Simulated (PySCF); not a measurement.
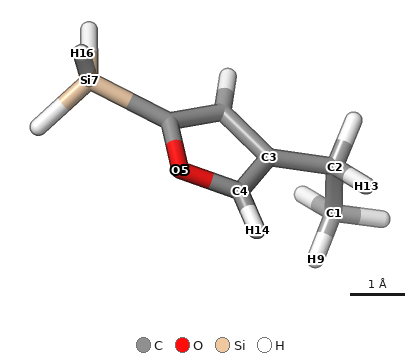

**Figure 1.** The input geometry (stick view, seen at a tilt; atoms are numbered from 1 in the order of the input). Bond lengths as drawn: C–C 1.23 to 1.38 Å, C–H 0.96 to 0.98 Å, C–O 1.21 to 1.22 Å, C–Si 1.68 Å and H–Si 1.32 Å.

**Spin–spin coupling calculation, with input and output: C6H10OSi**

C6H10OSi, SMILES CCc1coc([SiH3])c1, computed with PBE0/LANL2DZ indirect spin-spin coupling, non-relativistic, gas phase (PySCF 2.14.0).

Some settings of this run were made unusual or wrong on purpose. The geometry comes from this level: GFN2-xTB, altered. Figures and captions count atoms from 1; the log counts them from 0 in places.

Input:
```
{"job": {"kind": "j", "xc": "PBE0", "basis": "LANL2DZ", "grid": 0, "scf": {"max_cycle": 66}}, "charge": 0, "multiplicity": 1}
C     -2.345278    -0.538361    -0.883241
C     -1.853870    -0.130765     0.336081
C     -0.565892     0.238245     0.238129
C     -0.122674     1.359628     0.002691
O      1.083900     1.350507    -0.040124
C      1.452535     0.204887     0.165272
Si     3.111003    -0.083188     0.195908
C      0.463247    -0.508754     0.337884
H     -2.286669     0.190957    -1.533586
H     -3.282008    -0.810093    -0.800680
H     -1.827986    -1.296667    -1.222845
H     -1.931430    -0.867764     0.981748
H     -2.387225     0.626453     0.665338
H     -0.566328     2.205311    -0.139936
H      3.280136    -1.366727     0.434715
H      3.659341     0.639575     1.152278
H      3.639568     0.248489    -0.964742
H      0.471747    -1.456047     0.518621
```

The first line tells a small driver script what to run in PySCF; the rest is the geometry in Å.

Machine: 1 CPU thread, shared host.

Launched with:
```bash
OMP_NUM_THREADS=1 python <driver script> task.json out
```

The program's output:
```
final grid: 15432 points
cycle   1  E = -312.8524207742  dE =  2.290e+00  |g| = 6.725e-01  |ddm| = 5.417e+00
cycle   2  E = -312.8650747647  dE = -1.265e-02  |g| = 6.790e-01  |ddm| = 1.994e+00
cycle   3  E = -312.9874915363  dE = -1.224e-01  |g| = 7.124e-02  |ddm| = 1.026e+00
cycle   4  E = -312.9885804225  dE = -1.089e-03  |g| = 3.485e-02  |ddm| = 1.357e-01
cycle   5  E = -312.9888588877  dE = -2.785e-04  |g| = 1.055e-02  |ddm| = 5.196e-02
cycle   6  E = -312.9888806193  dE = -2.173e-05  |g| = 2.807e-03  |ddm| = 1.312e-02
cycle   7  E = -312.9888824821  dE = -1.863e-06  |g| = 5.348e-04  |ddm| = 4.268e-03
cycle   8  E = -312.9888825493  dE = -6.717e-08  |g| = 2.139e-04  |ddm| = 1.137e-03
cycle   9  E = -312.9888825617  dE = -1.244e-08  |g| = 1.692e-05  |ddm| = 3.260e-04
cycle  10  E = -312.9888825618  dE = -8.106e-11  |g| = 6.218e-06  |ddm| = 4.165e-05
converged SCF energy = -312.9888825618

Indirect spin-spin couplings (Hz)
  i      j    bonds     total        FC       PSO       DSO        SD
  0 C    1 C    1     45.564    45.555    -0.273     0.282         -
  0 C    2 C    2     -3.733    -3.543    -0.261     0.071         -
  0 C    3 C    3      2.284     2.260     0.032    -0.008         -
  0 C    4 O    4     -0.299    -0.330    -0.007     0.039         -
  0 C    5 C    4     -0.688    -0.644     0.023    -0.067         -
  0 C    7 C    3      1.106     1.101     0.012    -0.007         -
  0 C    8 H    1    128.830   126.967     0.582     1.281         -
  0 C    9 H    1    122.399   120.470     0.722     1.207         -
  0 C   10 H    1    127.625   125.742     0.601     1.282         -
  0 C   11 H    2     -5.813    -5.729     0.148    -0.232         -
  0 C   12 H    2     -5.511    -5.409     0.129    -0.231         -
  0 C   13 H    4     -1.324    -1.263     0.043    -0.104         -
  0 C   15 H    6     -0.274    -0.178     0.070    -0.167         -
  0 C   16 H    6     -0.254    -0.187     0.039    -0.107         -
  0 C   17 H    4     -0.528    -0.495     0.024    -0.056         -
  1 C    2 C    1     60.630    61.311    -1.108     0.427         -
  1 C    3 C    2      4.479     4.660    -0.191     0.009         -
  1 C    4 O    3     -1.346    -1.624     0.215     0.063         -
  1 C    5 C    3      3.768     3.860     0.017    -0.108         -
  1 C    7 C    2      1.232     1.469    -0.241     0.004         -
  1 C    8 H    2     -4.731    -4.748     0.179    -0.162         -
  1 C    9 H    2     -4.793    -4.719     0.130    -0.204         -
  1 C   10 H    2     -4.738    -4.755     0.181    -0.163         -
  1 C   11 H    1    134.266   131.905     0.714     1.646         -
  1 C   12 H    1    132.645   130.261     0.737     1.647         -
  1 C   13 H    3      2.975     3.063    -0.019    -0.069         -
  1 C   17 H    3      4.249     4.300    -0.034    -0.017         -
  2 C    3 C    1     72.347    80.176    -8.330     0.501         -
  2 C    4 O    2     -1.503    -2.987     1.489    -0.005         -
  2 C    5 C    2     -1.058    -0.852    -0.249     0.043         -
  2 C    6 Si   3      0.066    -0.000     0.001     0.066    -0.000
  2 C    7 C    1     58.007    63.237    -5.702     0.472         -
  2 C    8 H    3      3.247     3.080    -0.098     0.265         -
  2 C    9 H    3      9.470     9.785     0.155    -0.469         -
  2 C   10 H    3      3.348     3.179    -0.108     0.276         -
  2 C   11 H    2     -7.318    -7.325    -0.132     0.139         -
  2 C   12 H    2     -6.520    -6.464    -0.179     0.124         -
  2 C   13 H    2      7.834     9.416    -1.093    -0.488         -
  2 C   15 H    4     -0.808    -0.596     0.010    -0.222         -
  2 C   16 H    4     -0.780    -0.565     0.014    -0.229         -
  2 C   17 H    2      0.570     1.819    -0.928    -0.321         -
  3 C    4 O    1     -5.105   -11.629     6.766    -0.243         -
  3 C    5 C    2      0.944     2.017    -1.043    -0.029         -
  3 C    6 Si   3      0.070     0.000    -0.012     0.091    -0.009
  3 C    7 C    2     -1.058    -0.857    -0.239     0.038         -
  3 C    9 H    4     -0.177     0.034     0.139    -0.349         -
  3 C   10 H    4     -0.243    -0.197     0.125    -0.172         -
  3 C   11 H    3      6.465     6.751     0.220    -0.506         -
  3 C   12 H    3      7.537     7.546    -0.250     0.241         -
  3 C   13 H    1    171.756   169.678     0.107     1.972         -
  3 C   14 H    4      0.260     0.543     0.040    -0.324         -
  3 C   15 H    4      0.640     0.900     0.026    -0.286         -
  3 C   16 H    4      0.618     0.879     0.030    -0.291         -
  3 C   17 H    3      4.654     5.472    -0.006    -0.812         -
  4 O    5 C    1      1.524    -5.296     7.058    -0.238         -
  4 O    6 Si   2     -0.053    -0.000    -0.060     0.005     0.001
  4 O    7 C    2     -0.269    -1.998     1.725     0.004         -
  4 O   12 H    4      0.457     0.169     0.078     0.210         -
  4 O   13 H    2    -16.023   -17.342     1.131     0.188         -
  4 O   14 H    3     -8.147    -8.316     0.063     0.106         -
  4 O   15 H    3     -0.535    -0.525     0.055    -0.066         -
  4 O   16 H    3     -0.394    -0.389     0.060    -0.066         -
  4 O   17 H    3     -4.973    -5.757     0.323     0.461         -
  5 C    6 Si   1     -0.246    -0.001     0.037    -0.200    -0.082
  5 C    7 C    1     67.534    75.621    -8.517     0.431         -
  5 C    9 H    5     -0.261     0.009     0.125    -0.394         -
  5 C   11 H    4     -0.838    -0.598     0.121    -0.360         -
  5 C   12 H    4     -0.611    -0.187     0.061    -0.485         -
  5 C   13 H    3      6.063     7.166    -0.115    -0.989         -
  5 C   14 H    2     -1.119    -1.469    -0.045     0.395         -
  5 C   15 H    2     -6.950    -7.298    -0.016     0.364         -
  5 C   16 H    2     -6.891    -7.235    -0.019     0.363         -
  5 C   17 H    2      7.958     9.729    -1.325    -0.446         -
  6 Si   7 C    2      0.062    -0.000     0.041     0.021     0.001
  6 Si  13 H    4      0.266     0.000    -0.096     0.359     0.003
  6 Si  14 H    1     -0.316    -0.001     0.165    -0.417    -0.063
  6 Si  15 H    1     -0.304    -0.001     0.172    -0.416    -0.059
  6 Si  16 H    1     -0.305    -0.001     0.172    -0.415    -0.060
  6 Si  17 H    3      0.064    -0.000    -0.001     0.061     0.005
  7 C    8 H    4     -0.201    -0.124     0.093    -0.169         -
  7 C    9 H    4     -0.373    -0.134     0.111    -0.351         -
  7 C   11 H    3      6.033     6.097    -0.263     0.199         -
  7 C   12 H    3      5.315     5.708     0.128    -0.522         -
  7 C   13 H    3      4.388     5.247    -0.004    -0.855         -
  7 C   14 H    3      1.209     1.271    -0.195     0.133         -
  7 C   15 H    3      2.695     2.800     0.037    -0.142         -
  7 C   16 H    3      2.896     3.008     0.037    -0.149         -
  7 C   17 H    1    160.877   159.062     0.019     1.796         -
  8 H    9 H    2    -17.271   -15.130     1.215    -3.355         -
  8 H   10 H    2    -17.810   -15.806     1.099    -3.103         -
  8 H   11 H    3     12.556    15.310     1.171    -3.925         -
  8 H   12 H    3      5.370     5.692     0.157    -0.478         -
  8 H   13 H    5      0.713     0.083    -0.382     1.013         -
  8 H   14 H    7     -0.333     0.003     0.198    -0.534         -
  8 H   15 H    7     -0.316     0.059     0.233    -0.609         -
  8 H   17 H    5     -0.786     0.058     0.397    -1.240         -
  9 H   10 H    2    -17.418   -15.280     1.213    -3.352         -
  9 H   11 H    3      4.574     5.004     0.123    -0.552         -
  9 H   12 H    3      4.395     4.839     0.123    -0.568         -
  9 H   13 H    5     -0.939    -0.177     0.381    -1.142         -
  9 H   14 H    7     -0.426     0.002     0.242    -0.670         -
  9 H   15 H    7     -0.528    -0.044     0.282    -0.766         -
  9 H   16 H    7     -0.489    -0.024     0.245    -0.711         -
  9 H   17 H    5     -0.738    -0.031     0.352    -1.059         -
 10 H   11 H    3      5.006     5.340     0.167    -0.502         -
 10 H   12 H    3     13.069    15.825     1.165    -3.922         -
 10 H   13 H    5     -0.854     0.063     0.427    -1.343         -
 10 H   15 H    7     -0.245     0.041     0.200    -0.486         -
 10 H   17 H    5      0.878     0.062    -0.480     1.296         -
 11 H   12 H    2    -15.673   -14.163     1.081    -2.590         -
 11 H   13 H    4     -2.257    -0.769     0.676    -2.165         -
 11 H   14 H    6     -0.217    -0.020     0.121    -0.318         -
 11 H   15 H    6     -0.540    -0.172     0.192    -0.560         -
 11 H   16 H    6     -0.621    -0.139     0.276    -0.758         -
 11 H   17 H    4      0.286    -0.536    -0.611     1.432         -
 12 H   14 H    6     -0.592    -0.010     0.328    -0.910         -
 12 H   15 H    6     -0.506    -0.021     0.248    -0.732         -
 12 H   16 H    6     -0.721    -0.136     0.316    -0.901         -
 12 H   17 H    4     -1.879    -0.425     0.675    -2.129         -
 13 H   14 H    5     -0.745     0.256     0.423    -1.424         -
 13 H   15 H    5     -1.655    -0.825     0.292    -1.123         -
 13 H   16 H    5     -1.640    -0.808     0.296    -1.128         -
 13 H   17 H    4     -2.137     0.355     0.816    -3.309         -
 14 H   15 H    2    -10.289   -10.245     0.075    -0.120         -
 14 H   16 H    2    -10.100   -10.054     0.078    -0.123         -
 14 H   17 H    4      0.820     0.293    -0.416     0.942         -
 15 H   16 H    2     -9.893    -9.893     0.111    -0.110         -
 15 H   17 H    4     -1.156    -0.713     0.198    -0.641         -
 16 H   17 H    4     -1.091    -0.643     0.203    -0.651         -
```

What the run reported:

```tsv
quantity	value
outcome	converged
total energy	−312.988883 hartree
HOMO	−6.72 eV
LUMO	1.30 eV
dipole moment	1.25 D
wall time	20 s
peak memory	0.59 GiB
```

Diagnosis:

Some settings of this run were drawn to be unusual or wrong; see grid = 0. It converged; results that depend on the unusual settings are not reference values.

Hardware used: one thread of Arm Neoverse N1. The machine was shared with other jobs.
